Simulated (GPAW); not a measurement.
# Transmission: C chain with a Zn atom on top of one atom

The transmission of a C chain with a Zn atom on top of one atom, at zero bias (PBE in GPAW, DZP basis). The grey steps count the channels that the perfect lead has open at each energy, the most that could pass. The atoms stand where they were built, without relaxation. Both spins are treated alike.

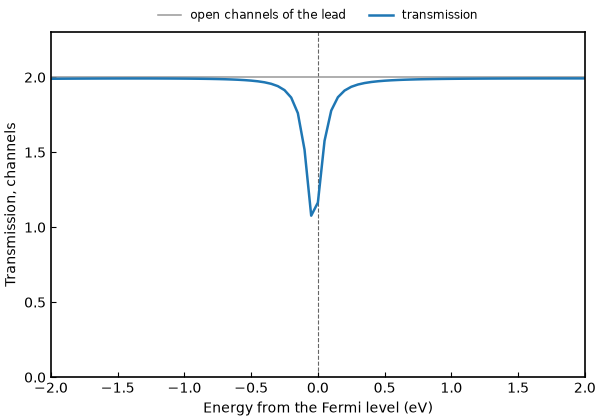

At the Fermi level the lead offers two channels for each spin, of which 1.16 get through. That makes a conductance of 1.16 G₀ (G₀ = 2e²/h) at low temperature; averaged over the energies that count at 200 K it is 1.24 G₀. From 0.2 to 2.0 eV over 95 % of what the lead offers passes. The leads are straight, evenly spaced chains, which a free chain of such atoms needn't be.

Unless a measurement is named, the values are calculated.

The run (GPAW, transmission, PBE, LCAO, ZnC13, 14 atoms, k-mesh 1×1×5, basis dzp, transverse mesh 1×1) took 27 s on 1 thread of Arm Neoverse V1, shared host.
